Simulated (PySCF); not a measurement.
**CCSD(T)/6-31G(d) (spherical functions) run of C2H3BrO (acetyl bromide)**

Aim: the energy change on altering one bond length of C2H3BrO (acetyl bromide) at CCSD(T)/6-31G* (spherical functions), from 2 runs. 

The results are computed with PySCF 2.14.0.

1 further run of the same task is left out (set aside as unsound or not needed).

### 1 Starting point

C2H3BrO: 7 atoms, total charge 0, spin state singlet. SMILES: `CC(=O)Br`. Geometry: relaxed at PBE0-D4/def2-TZVP.

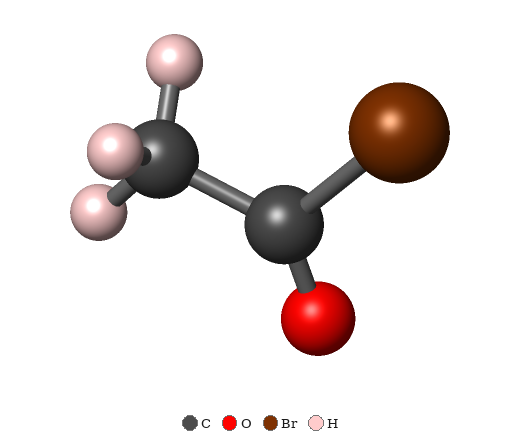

Viewed from a chosen angle; carbon dark grey, oxygen red, bromine brown, hydrogen pink.

### 2 A single-point energy at CCSD(T)/6-31G(d) (spherical functions)

job.py

```python
from pyscf import gto, cc

molecule = gto.M(
    atom='''
C        0.317220       0.588950       0.223620
C       -0.346220      -0.731400       0.032370
O       -0.609500      -1.539260       0.844740
Br      -0.791980      -1.052340      -1.866800
H        0.547050       0.728270       1.279450
H       -0.343270       1.379670      -0.135480
H        1.226720       0.626100      -0.377900
''',
    max_memory=1860,
    charge=0,
    verbose=4,
    basis='6-31g*',
)

calc0 = molecule.RHF()
calc0.conv_tol = 1e-10
calc0.kernel()
if not calc0.converged:
    calc0 = calc0.newton().run(calc0.mo_coeff, calc0.mo_occ)

mycc = cc.CCSD(calc0, frozen=12)
mycc.kernel()
e_t = mycc.ccsd_t()
energy = mycc.e_tot + e_t
print('Final energy', energy)
```

On the command line:

```sh
$ OMP_NUM_THREADS=1 python job.py
```

The program printed:

```text
PySCF version 2.14.0

[INPUT] num. atoms = 7
[INPUT] num. electrons = 58
[INPUT] charge = 0
[INPUT] spin (= nelec alpha-beta = 2S) = 0
[INPUT] symmetry False subgroup None
[INPUT] Mole.unit = angstrom
[INPUT] Symbol           X                Y                Z      unit          X                Y                Z       unit  Magmom
[INPUT]  1 C      0.317220000000   0.588950000000   0.223620000000 AA    0.599458921235   1.112954201063   0.422580555975 Bohr   0.0
[INPUT]  2 C     -0.346220000000  -0.731400000000   0.032370000000 AA   -0.654260978847  -1.382145687507   0.061170434652 Bohr   0.0
[INPUT]  3 O     -0.609500000000  -1.539260000000   0.844740000000 AA   -1.151788072922  -2.908779834498   1.596327246465 Bohr   0.0
[INPUT]  4 Br    -0.791980000000  -1.052340000000  -1.866800000000 AA   -1.496625296133  -1.988634389925  -3.527740729338 Bohr   0.0
[INPUT]  5 H      0.547050000000   0.728270000000   1.279450000000 AA    1.033774676443   1.376230844737   2.417810090075 Bohr   0.0
[INPUT]  6 H     -0.343270000000   1.379670000000  -0.135480000000 AA   -0.648686286779   2.607198442279  -0.256020095356 Bohr   0.0
[INPUT]  7 H      1.226720000000   0.626100000000  -0.377900000000 AA    2.318164831526   1.183157526590  -0.714127502473 Bohr   0.0

nuclear repulsion = 229.004579666828
number of shells = 36
number of NR pGTOs = 188
number of NR cGTOs = 80
basis = 6-31g*
ecp = {}

******** <class 'pyscf.scf.hf.RHF'> ********
method = RHF
initial guess = minao
damping factor = 0
level_shift factor = 0
DIIS = <class 'pyscf.scf.diis.CDIIS'>
diis_start_cycle = 1
diis_space = 8
diis_damp = 0
SCF conv_tol = 1e-10
SCF conv_tol_grad = None
SCF max_cycles = 50
direct_scf = True
direct_scf_tol = 1e-13
Set gradient conv threshold to 1e-05
Initial guess from minao.
init E= -2723.93245088674
  HOMO = -0.354420788144838  LUMO = 0.0326510126878459  gap/eV = 10.53276
cycle= 1 E= -2724.29474855739  delta_E= -0.362  |g|= 0.777  |ddm|= 2.45
  HOMO = -0.39451705037874  LUMO = 0.0462076691243238  gap/eV = 11.99273
cycle= 2 E= -2724.35878088663  delta_E= -0.064  |g|= 0.673  |ddm|= 1.02
  HOMO = -0.409724928968192  LUMO = 0.108021901086958  gap/eV = 14.08861
cycle= 3 E= -2724.44484934591  delta_E= -0.0861  |g|= 0.0605  |ddm|= 0.448
  HOMO = -0.418477528468439  LUMO = 0.131397756454403  gap/eV = 14.96287
cycle= 4 E= -2724.44666486535  delta_E= -0.00182  |g|= 0.0301  |ddm|= 0.105
  HOMO = -0.418522992602728  LUMO = 0.126895758145509  gap/eV = 14.84160
cycle= 5 E= -2724.44709470183  delta_E= -0.00043  |g|= 0.0115  |ddm|= 0.0531
  HOMO = -0.419195058259996  LUMO = 0.128458963116677  gap/eV = 14.90242
cycle= 6 E= -2724.44721659245  delta_E= -0.000122  |g|= 0.00506  |ddm|= 0.0311
  HOMO = -0.419710920817918  LUMO = 0.129357225994411  gap/eV = 14.94091
cycle= 7 E= -2724.44724150497  delta_E= -2.49e-05  |g|= 0.00143  |ddm|= 0.0167
  HOMO = -0.41984566693297  LUMO = 0.129411002130206  gap/eV = 14.94604
cycle= 8 E= -2724.44724288336  delta_E= -1.38e-06  |g|= 0.000331  |ddm|= 0.00368
  HOMO = -0.419795364871379  LUMO = 0.129437417756533  gap/eV = 14.94539
cycle= 9 E= -2724.44724295018  delta_E= -6.68e-08  |g|= 7.59e-05  |ddm|= 0.000747
  HOMO = -0.419807420179522  LUMO = 0.129416205183746  gap/eV = 14.94514
cycle= 10 E= -2724.44724295472  delta_E= -4.54e-09  |g|= 2.49e-05  |ddm|= 0.00022
  HOMO = -0.419801320762629  LUMO = 0.129414181447165  gap/eV = 14.94492
cycle= 11 E= -2724.44724295528  delta_E= -5.57e-10  |g|= 7.66e-06  |ddm|= 9.21e-05
  HOMO = -0.419800627451443  LUMO = 0.129413306590612  gap/eV = 14.94487
cycle= 12 E= -2724.44724295533  delta_E= -4.96e-11  |g|= 2.31e-06  |ddm|= 2.82e-05
  HOMO = -0.419800644180714  LUMO = 0.129413240209015  gap/eV = 14.94487
Extra cycle  E= -2724.44724295533  delta_E=    0  |g|= 1.16e-06  |ddm|= 4.74e-06
converged SCF energy = -2724.44724295533

******** <class 'pyscf.cc.ccsd.CCSD'> ********
CC2 = 0
CCSD nocc = 17, nmo = 68
frozen orbitals 12
max_cycle = 50
direct = 0
conv_tol = 1e-07
conv_tol_normt = 1e-05
diis_space = 6
diis_start_cycle = 0
diis_start_energy_diff = 1e+09
Init t2, MP2 energy = -2725.13029419552  E_corr(MP2) -0.683051240186671
Init E_corr(CCSD) = -0.683051240187261
cycle = 1  E_corr(CCSD) = -0.676917371804487  dE = 0.00613386838  norm(t1,t2) = 0.0740074
cycle = 2  E_corr(CCSD) = -0.696680936433014  dE = -0.0197635646  norm(t1,t2) = 0.0253376
cycle = 3  E_corr(CCSD) = -0.696208975591765  dE = 0.000471960841  norm(t1,t2) = 0.0146702
cycle = 4  E_corr(CCSD) = -0.698784164559129  dE = -0.00257518897  norm(t1,t2) = 0.0053791
cycle = 5  E_corr(CCSD) = -0.698974667211578  dE = -0.000190502652  norm(t1,t2) = 0.00165774
cycle = 6  E_corr(CCSD) = -0.698828256682884  dE = 0.000146410529  norm(t1,t2) = 0.000732403
cycle = 7  E_corr(CCSD) = -0.698790538369608  dE = 3.77183133e-05  norm(t1,t2) = 0.000271689
cycle = 8  E_corr(CCSD) = -0.698814162370576  dE = -2.3624001e-05  norm(t1,t2) = 0.000106908
cycle = 9  E_corr(CCSD) = -0.698812017705568  dE = 2.14466501e-06  norm(t1,t2) = 3.74602e-05
cycle = 10  E_corr(CCSD) = -0.698811317663269  dE = 7.00042298e-07  norm(t1,t2) = 1.35097e-05
cycle = 11  E_corr(CCSD) = -0.698811426742154  dE = -1.09078884e-07  norm(t1,t2) = 4.20313e-06
cycle = 12  E_corr(CCSD) = -0.698811111948704  dE = 3.1479345e-07  norm(t1,t2) = 1.68524e-06
cycle = 13  E_corr(CCSD) = -0.698811083658521  dE = 2.82901826e-08  norm(t1,t2) = 5.31771e-07
CCSD converged
E(CCSD) = -2725.146054038987  E_corr = -0.6988110836585213
CCSD(T) correction = -0.0203775967966006
Final energy -2725.1664316357837
```

It took 32 s on 1 thread of Intel Xeon at 2.70GHz, shared host; peak memory 0.36 GiB.

### 3 The distorted shape at the same level

run.py

```python
from pyscf import gto, cc

mol = gto.M(
    atom=[
    ('C', (0.515371, 0.351729, 0.331352)),
    ('C', (-0.148069, -0.968621, 0.140102)),
    ('O', (-0.411349, -1.776481, 0.952472)),
    ('Br', (-0.593829, -1.289561, -1.759068)),
    ('H', (0.745201, 0.491049, 1.387182)),
    ('H', (-0.343270, 1.379670, -0.135480)),
    ('H', (1.424871, 0.388879, -0.270168)),
],
    max_memory=1860,
    spin=0,
    charge=0,
    verbose=4,
    basis='6-31g*',
)

myscf = mol.RHF()
myscf.conv_tol = 1e-10
myscf.kernel()
if not myscf.converged:
    myscf = myscf.newton().run(myscf.mo_coeff, myscf.mo_occ)

mycc = cc.CCSD(myscf, frozen=12)
mycc.kernel()
e_t = mycc.ccsd_t()
etot = mycc.e_tot + e_t
print('Final energy', etot)
```

On the command line:

```sh
$ OMP_NUM_THREADS=1 python run.py
```

The program printed:

```text
PySCF version 2.14.0

[INPUT] num. atoms = 7
[INPUT] num. electrons = 58
[INPUT] charge = 0
[INPUT] spin (= nelec alpha-beta = 2S) = 0
[INPUT] symmetry False subgroup None
[INPUT] Mole.unit = angstrom
[INPUT] Symbol           X                Y                Z      unit          X                Y                Z       unit  Magmom
[INPUT]  1 C      0.515371000000   0.351729000000   0.331352000000 AA    0.973910042543   0.664671480067   0.626164530827 Bohr   0.0
[INPUT]  2 C     -0.148069000000  -0.968621000000   0.140102000000 AA   -0.279809857538  -1.830428408502   0.264754409504 Bohr   0.0
[INPUT]  3 O     -0.411349000000  -1.776481000000   0.952472000000 AA   -0.777336951614  -3.357062555493   1.799911221317 Bohr   0.0
[INPUT]  4 Br    -0.593829000000  -1.289561000000  -1.759068000000 AA   -1.122174174824  -2.436917110920  -3.324156754486 Bohr   0.0
[INPUT]  5 H      0.745201000000   0.491049000000   1.387182000000 AA    1.408225797752   0.927948123742   2.621394064926 Bohr   0.0
[INPUT]  6 H     -0.343270000000   1.379670000000  -0.135480000000 AA   -0.648686286779   2.607198442279  -0.256020095356 Bohr   0.0
[INPUT]  7 H      1.424871000000   0.388879000000  -0.270168000000 AA    2.692615952835   0.734874805595  -0.510543527621 Bohr   0.0

nuclear repulsion = 227.764215812475
number of shells = 36
number of NR pGTOs = 188
number of NR cGTOs = 80
basis = 6-31g*
ecp = {}

******** <class 'pyscf.scf.hf.RHF'> ********
method = RHF
initial guess = minao
damping factor = 0
level_shift factor = 0
DIIS = <class 'pyscf.scf.diis.CDIIS'>
diis_start_cycle = 1
diis_space = 8
diis_damp = 0
SCF conv_tol = 1e-10
SCF conv_tol_grad = None
SCF max_cycles = 50
direct_scf = True
direct_scf_tol = 1e-13
Set gradient conv threshold to 1e-05
[... 1 set-up line as earlier in the session ...]
init E= -2723.72597829264
  HOMO = -0.350089885489969  LUMO = 0.0192340561286919  gap/eV = 10.04982
cycle= 1 E= -2724.2473291324  delta_E= -0.521  |g|= 0.781  |ddm|= 2.43
  HOMO = -0.392576626331158  LUMO = 0.0282244505832034  gap/eV = 11.45058
cycle= 2 E= -2724.31209304728  delta_E= -0.0648  |g|= 0.68  |ddm|= 1.05
  HOMO = -0.407251488386542  LUMO = 0.0870446043000346  gap/eV = 13.45048
cycle= 3 E= -2724.40106616096  delta_E= -0.089  |g|= 0.0617  |ddm|= 0.455
  HOMO = -0.417263590026126  LUMO = 0.108395789913669  gap/eV = 14.30392
cycle= 4 E= -2724.40306653457  delta_E= -0.002  |g|= 0.0309  |ddm|= 0.109
  HOMO = -0.417061814404157  LUMO = 0.105410660446557  gap/eV = 14.21720
cycle= 5 E= -2724.40352998483  delta_E= -0.000463  |g|= 0.0118  |ddm|= 0.0553
  HOMO = -0.417774854844034  LUMO = 0.107018920569417  gap/eV = 14.28037
cycle= 6 E= -2724.4036615841  delta_E= -0.000132  |g|= 0.00514  |ddm|= 0.0325
  HOMO = -0.418375068758933  LUMO = 0.107864585796112  gap/eV = 14.31971
cycle= 7 E= -2724.4036878397  delta_E= -2.63e-05  |g|= 0.00145  |ddm|= 0.0173
  HOMO = -0.418507986156134  LUMO = 0.107929144771452  gap/eV = 14.32508
cycle= 8 E= -2724.40368922951  delta_E= -1.39e-06  |g|= 0.00035  |ddm|= 0.00368
  HOMO = -0.418449650695881  LUMO = 0.107954086242255  gap/eV = 14.32418
cycle= 9 E= -2724.4036893031  delta_E= -7.36e-08  |g|= 8.65e-05  |ddm|= 0.000759
  HOMO = -0.418461282532997  LUMO = 0.107934497799718  gap/eV = 14.32396
cycle= 10 E= -2724.4036893092  delta_E= -6.11e-09  |g|= 2.83e-05  |ddm|= 0.000255
  HOMO = -0.418453780429021  LUMO = 0.107932045001196  gap/eV = 14.32369
cycle= 11 E= -2724.40368930996  delta_E= -7.53e-10  |g|= 7.56e-06  |ddm|= 0.000111
  HOMO = -0.418452974490099  LUMO = 0.107931396532994  gap/eV = 14.32365
cycle= 12 E= -2724.40368931001  delta_E= -4.91e-11  |g|= 1.95e-06  |ddm|= 3e-05
  HOMO = -0.418453035992086  LUMO = 0.107931487958318  gap/eV = 14.32365
Extra cycle  E= -2724.40368931001  delta_E= -3.64e-12  |g|= 1.02e-06  |ddm|= 3.85e-06
converged SCF energy = -2724.40368931001

******** <class 'pyscf.cc.ccsd.CCSD'> ********
CC2 = 0
CCSD nocc = 17, nmo = 68
frozen orbitals 12
max_cycle = 50
direct = 0
conv_tol = 1e-07
conv_tol_normt = 1e-05
diis_space = 6
diis_start_cycle = 0
diis_start_energy_diff = 1e+09
Init t2, MP2 energy = -2725.09145134674  E_corr(MP2) -0.687762036729644
Init E_corr(CCSD) = -0.687762036730146
cycle = 1  E_corr(CCSD) = -0.681659819181294  dE = 0.00610221755  norm(t1,t2) = 0.0772055
cycle = 2  E_corr(CCSD) = -0.70255423193443  dE = -0.0208944128  norm(t1,t2) = 0.0269325
cycle = 3  E_corr(CCSD) = -0.70227656361675  dE = 0.000277668318  norm(t1,t2) = 0.0153843
cycle = 4  E_corr(CCSD) = -0.705341820543913  dE = -0.00306525693  norm(t1,t2) = 0.00585893
cycle = 5  E_corr(CCSD) = -0.705556810090294  dE = -0.000214989546  norm(t1,t2) = 0.00169166
cycle = 6  E_corr(CCSD) = -0.70541979649192  dE = 0.000137013598  norm(t1,t2) = 0.000760586
cycle = 7  E_corr(CCSD) = -0.705381417307708  dE = 3.83791842e-05  norm(t1,t2) = 0.000283446
cycle = 8  E_corr(CCSD) = -0.705405846295751  dE = -2.4428988e-05  norm(t1,t2) = 0.000108292
cycle = 9  E_corr(CCSD) = -0.705403251377287  dE = 2.59491846e-06  norm(t1,t2) = 3.94818e-05
cycle = 10  E_corr(CCSD) = -0.705402281921333  dE = 9.69455954e-07  norm(t1,t2) = 1.58515e-05
cycle = 11  E_corr(CCSD) = -0.705402437264528  dE = -1.55343195e-07  norm(t1,t2) = 5.27857e-06
cycle = 12  E_corr(CCSD) = -0.705401991541641  dE = 4.45722887e-07  norm(t1,t2) = 2.34589e-06
cycle = 13  E_corr(CCSD) = -0.705401941050823  dE = 5.04908183e-08  norm(t1,t2) = 1.16565e-06
CCSD converged
E(CCSD) = -2725.10909125106  E_corr = -0.7054019410508228
CCSD(T) correction = -0.0212501320862488
Final energy -2725.130341383146
```

Run time: 26 s. Hardware: 1 thread of Intel Xeon at 2.70GHz, shared host; peak memory 0.36 GiB.

### 4 What came out

At CCSD(T)/6-31G* (spherical functions), 12 core orbitals frozen:

```
                                                         quantity           value
                                        first shape: total energy  -2725.16643 Eh
                first shape: dipole moment (Hartree–Fock density)          3.11 D
                 first shape: HOMO energy (Hartree–Fock orbitals)       -11.42 eV
                 first shape: LUMO energy (Hartree–Fock orbitals)         3.52 eV
               first shape: HOMO–LUMO gap (Hartree–Fock orbitals)        14.94 eV
        first shape: correlation energy (12 core orbitals frozen)      -719.2 mEh
                                      first shape: (T) correction      -20.38 mEh
                                       first shape: T1 diagnostic           0.013
                                    distorted shape: total energy  -2725.13034 Eh
            distorted shape: dipole moment (Hartree–Fock density)          3.07 D
             distorted shape: HOMO energy (Hartree–Fock orbitals)       -11.39 eV
             distorted shape: LUMO energy (Hartree–Fock orbitals)         2.94 eV
           distorted shape: HOMO–LUMO gap (Hartree–Fock orbitals)        14.32 eV
    distorted shape: correlation energy (12 core orbitals frozen)      -726.7 mEh
                                  distorted shape: (T) correction      -21.25 mEh
                                   distorted shape: T1 diagnostic           0.013
energy change with the C1–H6 bond stretched from 1.091 to 1.418 Å        0.982 eV
```

In words: With the C1–H6 bond stretched from 1.091 to 1.418 Å the energy rises by 0.98 eV (94.8 kJ/mol). The first shape isn't relaxed at this level, so the change isn't measured from a minimum. Mulliken charges (first shape) of the mean-field density run from -0.58 on C1 to +0.46 on C2; they depend strongly on the basis. The triples (first shape) make up 2.8 % of the correlation energy. The triples (distorted shape) make up 2.9 % of the correlation energy.
